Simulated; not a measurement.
# Zone-centre vibrations of CSeS

CSeS, trigonal, space group R3m (No. 160), with a = 6.659 Å and c = 6.901 Å. Zone-centre modes computed with PBEsol by linear response (a plane-wave cutoff of 420 eV and 6 × 6 × 6 k-points), at the computed lattice constants. Each line is drawn with a width of 12 cm⁻¹, chosen for the plot; the lines are those of transverse modes, and the longitudinal ones of polar modes lie higher.

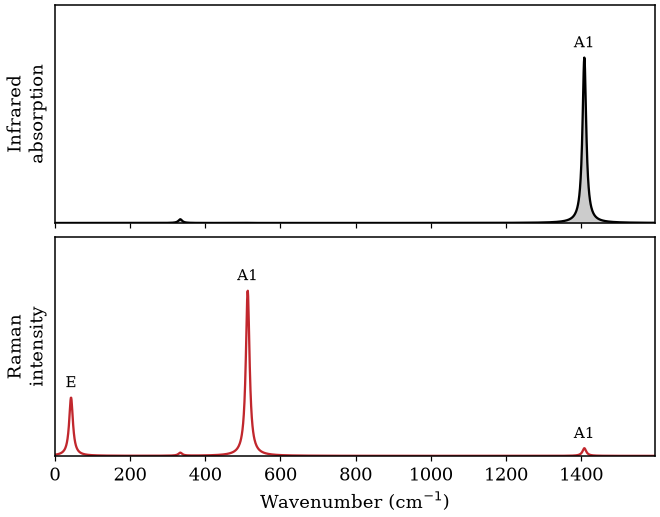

The primitive cell has three atoms, so there are 6 optical modes at the zone centre; they fall on four frequencies. In the infrared spectrum the A1 mode at 1408.5 cm⁻¹ stands out. In the Raman spectrum the A1 mode at 513.0 cm⁻¹ stands out. The crystal lacks a centre of inversion, which lets modes appear in both spectra: 334 and 1408 cm⁻¹. Away from the zone centre this structure has imaginary frequencies with PBEsol, so it isn't stable at this level.

| frequency (cm⁻¹) | modes | symmetry | infrared (strongest = 100) | Raman (strongest = 100) |
| --- | --- | --- | --- | --- |
| 43.1 | 2 | E | 0 | 35 |
| 333.7 | 2 | E | 2.2 | 1.8 |
| 513.0 | 1 | A1 | 0.1 | 100 |
| 1408.5 | 1 | A1 | 100 | 4.6 |

The structure was drawn up for calculations; no measured crystal of this kind stands behind it.

The run (DFPT phonons and Raman tensors, PBEsol, CSeS, 3 atoms, k-mesh 6×6×6, cutoff 420 eV) took 3 min on 4 threads of Arm Neoverse V1, shared host.
